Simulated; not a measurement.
System: AlGa₃P₄, space group Pmm2 (No. 25) (cell built by us, not taken from a database).

Input file:
```
crystal:
  lattice:
    - [3.8623164911, 0.0, 0.0]
    - [0.0, 7.7203791866, 0.0]
    - [0.0, 0.0, 5.4550156595]
  atoms:
    - { symbol: Al, position: [0.0, 0.0, 0.0005862724] }
    - { symbol: P, position: [0.5, 0.0, 0.2504716497] }
    - { symbol: Ga, position: [0.5, 0.250738029, 0.500035495] }
    - { symbol: P, position: [0.0, 0.2502564806, 0.7499699552] }
    - { symbol: Ga, position: [0.0, 0.5, -0.0003425137] }
    - { symbol: P, position: [0.5, 0.5, 0.2492736912] }
    - { symbol: Ga, position: [0.5, 0.749261971, 0.500035495] }
    - { symbol: P, position: [0.0, 0.7497435194, 0.7499699552] }
kpoints:
  mp_grid: { grid: [6, 4, 4] }
hamiltonian:
  xc: r2scan
scf:
  occupations: { method: fixed }
dielectric: {}
```

Run as:
```bash
dft run input.yaml --threads 4 --pin off --max-ram 6451MiB --backend cpu --events-out ev --progress --plain --runs-dir out
```

How it was computed, with an electronic-structure code: Born effective charges by linear response at the zone centre, in units of the proton charge, Cartesian axes of the given cell; DFT, r2SCAN, plane waves, PAW. Level: r2SCAN, no spin polarisation.

- periodic directions: 3
- potentials: PAW
- wave cutoff: 500 eV
- k mesh: 6×4×4

Describe the result: the mean Born effective charge of each atom. The cases: Al; P 1; Ga 1; P 2; Ga 2; P 3; Ga 3; P 4.

The largest in size is that of P 1, −2.26 e, and the charges add up to 0.00 e. Al is the most anisotropic: its diagonal components run from 2.12 to 2.28 e.

```json
{"atom": "Al", "mean Born effective charge (e)": "2.20", "Born charge xx (e)": "2.115", "Born charge zz (e)": "2.284"}
{"atom": "P 1", "mean Born effective charge (e)": "-2.26", "Born charge xx (e)": "-2.196", "Born charge zz (e)": "-2.313"}
{"atom": "Ga 1", "mean Born effective charge (e)": "2.18", "Born charge xx (e)": "2.205", "Born charge zz (e)": "2.140"}
{"atom": "P 2", "mean Born effective charge (e)": "-2.18", "Born charge xx (e)": "-2.196", "Born charge zz (e)": "-2.177"}
{"atom": "Ga 2", "mean Born effective charge (e)": "2.15", "Born charge xx (e)": "2.168", "Born charge zz (e)": "2.162"}
{"atom": "P 3", "mean Born effective charge (e)": "-2.09", "Born charge xx (e)": "-2.106", "Born charge zz (e)": "-2.058"}
{"atom": "Ga 3", "mean Born effective charge (e)": "2.18", "Born charge xx (e)": "2.205", "Born charge zz (e)": "2.140"}
{"atom": "P 4", "mean Born effective charge (e)": "-2.18", "Born charge xx (e)": "-2.196", "Born charge zz (e)": "-2.177"}
```

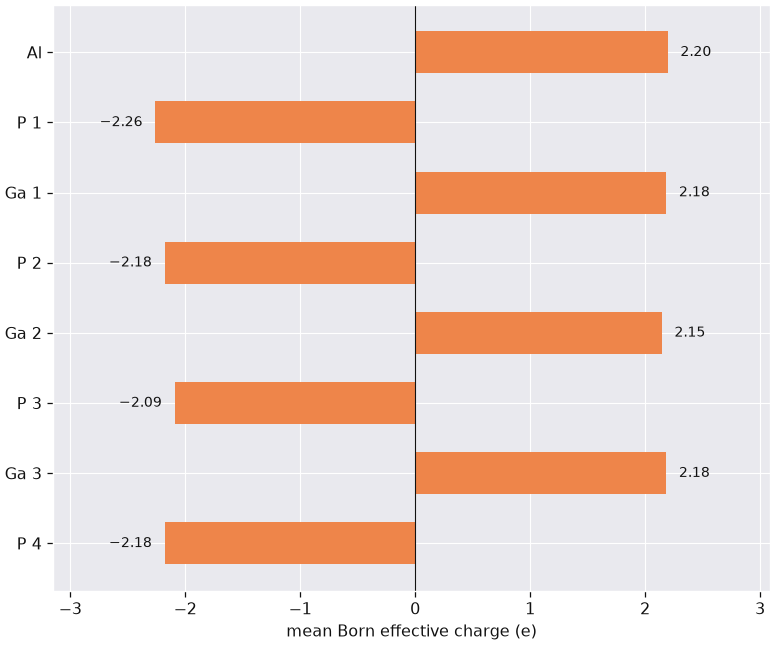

Run time: the run behind this (8 atoms in its input) took 4 min of wall time on 4 threads of AMD EPYC 7R43 (Zen 3), with a peak memory of 3 GiB. The host was shared with other jobs. The program was a development build.
